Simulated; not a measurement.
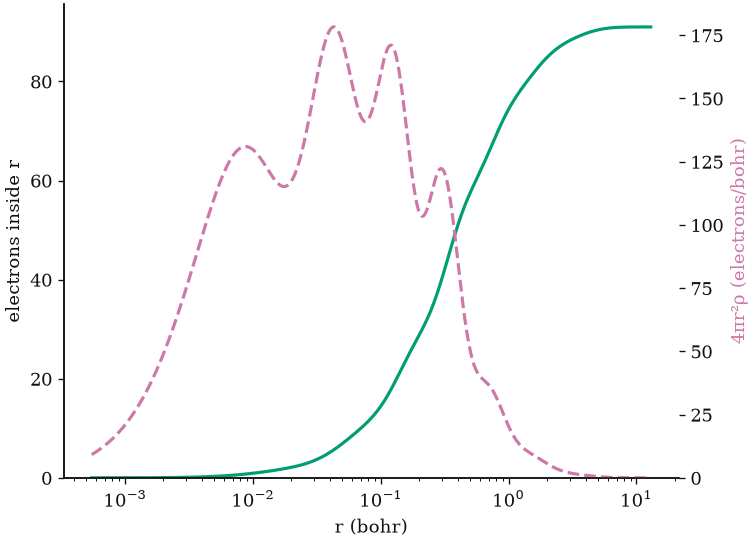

A free Pa atom; electrons: [Rn] 5f1 6d2 7s2. All numbers are computed, not measured: scalar-relativistic Kohn-Sham, BLYP, spin-unpolarised, spherical densities, finite nucleus (the in-house radial solver).

The plot shows the number of electrons inside radius r (solid) and the radial density 4πr²ρ (dashed).

Read the plot.

The count levels off at 91 electrons. Half of them lie within 0.346 bohr, 90 % within 1.59 bohr and 99 % within 4.49 bohr. The radial density has minima at 0.0176, 0.0761 and 0.212 bohr, where the count stands at 1.8, 10.9 and 30.0; these part the shells that the density resolves.

The run behind this needed 0.16 s on one thread (processor not recorded).
